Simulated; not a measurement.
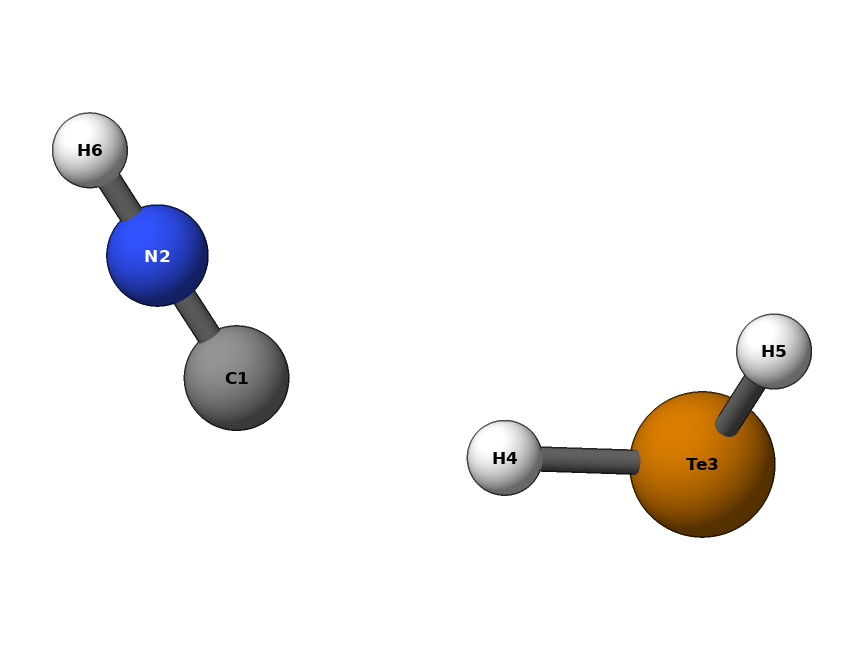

The questions are on Mulliken charges. The geometry was computed by an optimisation with PBE-D4/def2-SVP. No frequency run is at hand to confirm it as a minimum. Level of theory: RKS PBE-D4/def2-SVP, core potentials on Te.

Give the Mulliken charges atom by atom.

```tsv
atom	value (e)
C1	−0.12
N2	−0.01
Te3	−0.12
H4	0.07
H5	0.01
H6	0.16
```

Mulliken values depend strongly on the basis set and can even reverse the polarity of a bond.

Run time: the run behind this (6 atoms in its input) took 37 s on 2 threads of Arm Neoverse V1. The host was shared, and the program was a development build.
